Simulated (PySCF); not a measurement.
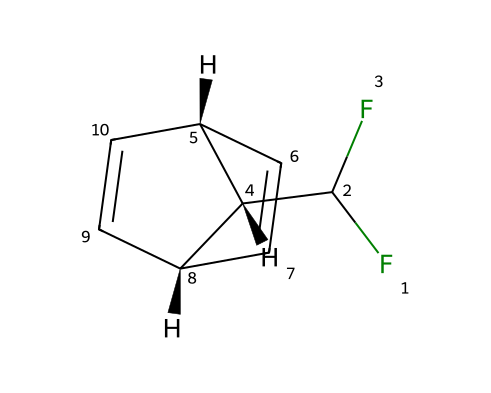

A structural formula, with wedges where it has stereocentres; small numbers name the atoms. The configuration is that of a computed structure (PBE0-D3(BJ)/def2-SVP).

Assign CIP descriptors.

Answer. C5: R; C8: S.

The PBE0-D3(BJ)/def2-SVP geometry optimisation behind this (18 atoms in its input) took 2.8 min on one thread of Arm Neoverse V1, with a peak memory of 0.82 GiB. The host was shared with other jobs, which can slow a run.
